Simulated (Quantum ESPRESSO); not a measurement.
# Changing the functional: LDA, PseudoDojo norm-conserving against PBE, 14 surfaces

How far does the work function move when only the functional, its files and their cutoffs are swapped on fixed atoms, and is the shift the same for all surfaces?

How it was computed: Quantum ESPRESSO 7.5 (pw.x, pp.x): slabs at the tabulated lattice constant, outer layers relaxed under PBE by the unnamed code (PAW) or by pw.x, 16 to 19 Å of vacuum, cold smearing of 0.02 Ry, SCF threshold 1e-7 Ry, k-spacings of 0.17 to 0.35 Å⁻¹ (2π included); slabs of magnetic metals were started with moments, and † marks those that keep one. The work function is the vacuum level of the electrostatic potential less the Fermi level. Covered slabs use open boundaries (ESM, bc1). The reference is PBE with GBRV ultrasoft files; atoms and mesh stay.

What came out:

| surface | PBE, GBRV (eV) | LDA, PseudoDojo norm-conserving (eV) | shift (eV) | cutoff (Ry), new and old | CPU time, new over old |
| --- | --- | --- | --- | --- | --- |
| Ag(100), 7 layers | 4.38 | 4.78 | +0.41 | 74, 40 | 1.9 |
| Nb(100), 5 layers + Au on bridge | 4.40 | 4.78 | +0.38 | 74, 40 | 3.5 |
| Sc(0001), 4 layers + Pt on fcc | 4.52 | 4.93 | +0.41 | 76, 40 | 1.2 |
| Fe(100), 5 layers + S on hollow † | 4.64 | 4.91 | +0.27 | 82, 40 | 1.9 |
| Fe(110), 5 layers † | 4.73 | 5.02 | +0.30 | 82, 40 | 3.1 |
| V(110), 5 layers | 4.74 | 4.96 | +0.22 | 76, 40 | 3.8 |
| Co(0001), 6 layers † | 4.93 | 5.27 | +0.34 | 84, 40 | 1.8 |
| Ni(111), 5 layers † | 5.04 | 5.44 | +0.40 | 90, 40 | 1.7 |
| Mo(100), 5 layers + Si on top | 5.10 | 5.24 | +0.14 | 72, 40 | 2.6 |
| Au(100), 7 layers | 5.10 | 5.52 | +0.42 | 64, 40 | 2.8 |
| Y(0001), 4 layers + B on top | 5.12 | 5.32 | +0.20 | 68, 40 | 2.0 |
| Be(0001), 4 layers + B on fcc | 5.19 | 5.35 | +0.16 | 76, 40 | 1.8 |
| W(100), 5 layers + Si on top | 5.22 | 5.36 | +0.14 | 62, 40 | 1.4 |
| Pt(110), 7 layers | 5.27 | 5.65 | +0.38 | 76, 40 | 2.3 |

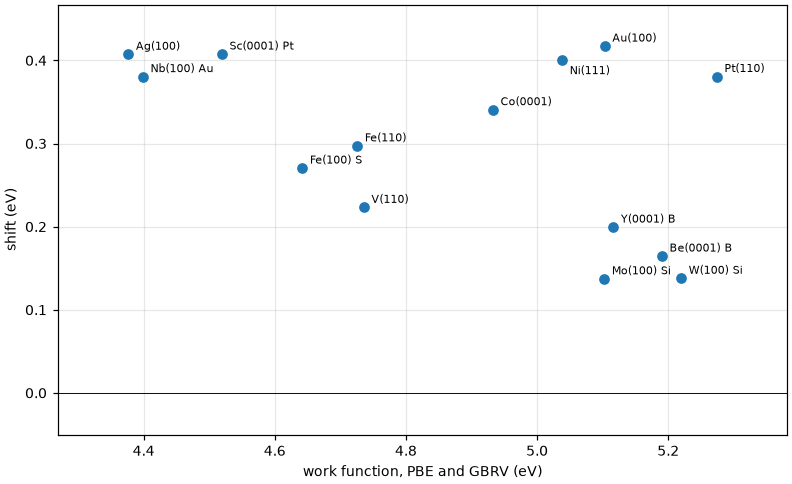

Shift of the work function against its PBE value.

What this shows: The shift runs from +0.14 eV (Mo(100), 5 layers + Si on top) to +0.42 eV (Au(100), 7 layers), with a median of +0.32 eV. It is not rigid: the spread is 0.28 eV. The new level costs 2.0 times the reference's CPU time in the median.

What the numbers leave out: Rows were grouped by their PBE work function; over all 31 surfaces run at this level the shift spans +0.04 to +0.42 eV. Runs that ended in another magnetic state than the reference are left out. Levels carry 0.01 to 0.02 eV of SCF slack. CPU times come from shared hosts of several kinds and are rough.

Measured cost of this study's runs, whether or not they are used above, on shared hosts:

| program | run | level | formula | atoms | k-mesh | cutoff | hardware | runs | wall time |
| --- | --- | --- | --- | --- | --- | --- | --- | --- | --- |
| Quantum ESPRESSO's pw.x | SCF | PBE | Ag | 7 | 8×8×1 | 40 Ry | 4 MPI ranks of Intel Xeon Platinum 8559C (Emerald Rapids) | 1 | 42 s |
| Quantum ESPRESSO's pp.x | post-processing | PBE | Ag | 7 | – | – | 4 MPI ranks of Intel Xeon Platinum 8559C (Emerald Rapids) | 1 | 1.1 s |
| Quantum ESPRESSO's pw.x | SCF | LDA | Ag | 7 | 8×8×1 | 74 Ry | 4 MPI ranks of Intel Xeon Platinum 8559C (Emerald Rapids) | 1 | 80 s |
| Quantum ESPRESSO's pp.x | post-processing | LDA | Ag | 7 | – | – | 4 MPI ranks of Intel Xeon Platinum 8559C (Emerald Rapids) | 1 | 1.3 s |
| Quantum ESPRESSO's pw.x | SCF | PBE | Nb5Au; Au | 6 to 7 | 8×8×1 | 40 Ry | 4 MPI ranks of Arm Neoverse V1 | 3 | 54 s to 4 min each |
| Quantum ESPRESSO's pp.x | post-processing | PBE | Nb5Au; Au | 6 to 7 | – | – | 4 MPI ranks of Arm Neoverse V1 | 2 | 0.94 to 1.2 s each |
| Quantum ESPRESSO's pw.x | SCF | LDA | Nb5Au; Au | 6 to 7 | 8×8×1 | 64 Ry to 74 Ry | 4 MPI ranks of Arm Neoverse V1 | 2 | 2.5 to 14 min each |
| Quantum ESPRESSO's pw.x | SCF | PBE | various | 5 to 6 | 8×8×1 to 12×12×1 | 40 Ry | 4 MPI ranks of Arm Neoverse V2 | 7 | 50 s to 8.7 min each |
| Quantum ESPRESSO's pp.x | post-processing | PBE | various | 5 to 6 | – | – | 4 MPI ranks of Arm Neoverse V2 | 5 | 0.76 to 1.1 s each |
| Quantum ESPRESSO's pw.x | SCF | LDA | various | 5 to 6 | 8×8×1 to 12×12×1 | 62 Ry to 76 Ry | 4 MPI ranks of Arm Neoverse V2 | 4 | 3 to 7.1 min each |
| Quantum ESPRESSO's pw.x | SCF | PBE, spin-polarised | Fe5S | 6 | 8×8×1 | 40 Ry | 4 MPI ranks of Arm Neoverse N1 | 2 | 8.8 to 16 min each |
| Quantum ESPRESSO's pp.x | post-processing | PBE | Fe5S | 6 | – | – | 4 MPI ranks of Arm Neoverse N1 | 1 | 1.5 s |
| Quantum ESPRESSO's pw.x | SCF | LDA, spin-polarised | Fe5S | 6 | 8×8×1 | 82 Ry | 4 MPI ranks of Arm Neoverse N1 | 1 | 17 min |
| Quantum ESPRESSO's pw.x | SCF | PBE, spin-polarised | Fe | 5 | 12×12×1 | 40 Ry | 4 MPI ranks of Arm Neoverse V2 | 1 | 1.8 min |
| Quantum ESPRESSO's pw.x | SCF | LDA, spin-polarised | Fe | 5 | 12×12×1 | 82 Ry | 4 MPI ranks of Arm Neoverse V2 | 1 | 5.6 min |
| Quantum ESPRESSO's pp.x | post-processing | LDA | Fe; V | 5 | – | – | 4 MPI ranks of Arm Neoverse V2 | 2 | 0.7 s each |
| Quantum ESPRESSO's pw.x | SCF | PBE, spin-polarised | Co; Ni | 5 to 6 | 12×12×1 | 40 Ry | 8 MPI ranks of Arm Neoverse V2 | 2 | 53 to 67 s each |
| Quantum ESPRESSO's pp.x | post-processing | PBE | Co; Ni; Pt | 5 to 7 | – | – | 8 MPI ranks of Arm Neoverse V2 | 3 | 0.75 to 0.79 s each |
| Quantum ESPRESSO's pw.x | SCF | LDA, spin-polarised | Co; Ni | 5 to 6 | 12×12×1 | 84 Ry to 90 Ry | 8 MPI ranks of Arm Neoverse V2 | 2 | 90 s to 2.1 min each |
| Quantum ESPRESSO's pp.x | post-processing | LDA | Co; Ni; Pt | 5 to 7 | – | – | 8 MPI ranks of Arm Neoverse V2 | 3 | 0.73 to 0.75 s each |
| Quantum ESPRESSO's pp.x | post-processing | LDA | Au | 7 | – | – | 4 MPI ranks of Arm Neoverse V1 | 1 | 0.75 s |
| Quantum ESPRESSO's pw.x | SCF | PBE | Y4B | 5 | 6×6×1 | 40 Ry | 2 MPI ranks of Arm Neoverse N1 | 2 | 4 to 4.1 min each |
| Quantum ESPRESSO's pp.x | post-processing | PBE | Y4B | 5 | – | – | 2 MPI ranks of Arm Neoverse N1 | 1 | 1.6 s |
| Quantum ESPRESSO's pw.x | SCF | LDA | Y4B | 5 | 6×6×1 | 68 Ry | 2 MPI ranks of Arm Neoverse N1 | 1 | 8.2 min |
| Quantum ESPRESSO's pw.x | SCF | PBE | Be4B | 5 | 12×12×1 | 40 Ry | 2 MPI ranks of Arm Neoverse V2 | 2 | 24 to 45 s each |
| Quantum ESPRESSO's pp.x | post-processing | PBE | Be4B | 5 | – | – | 2 MPI ranks of Arm Neoverse V2 | 1 | 0.8 s |
| Quantum ESPRESSO's pw.x | SCF | LDA | Be4B | 5 | 12×12×1 | 76 Ry | 2 MPI ranks of Arm Neoverse V2 | 1 | 44 s |
| Quantum ESPRESSO's pw.x | SCF | PBE | Pt | 7 | 8×10×1 | 40 Ry | 8 MPI ranks of Arm Neoverse V2 | 1 | 56 s |
| Quantum ESPRESSO's pw.x | SCF | LDA | Pt | 7 | 8×10×1 | 76 Ry | 8 MPI ranks of Arm Neoverse V2 | 1 | 2.1 min |

Each time is that of one step. Some steps read the files of earlier runs, which need not all be listed here.
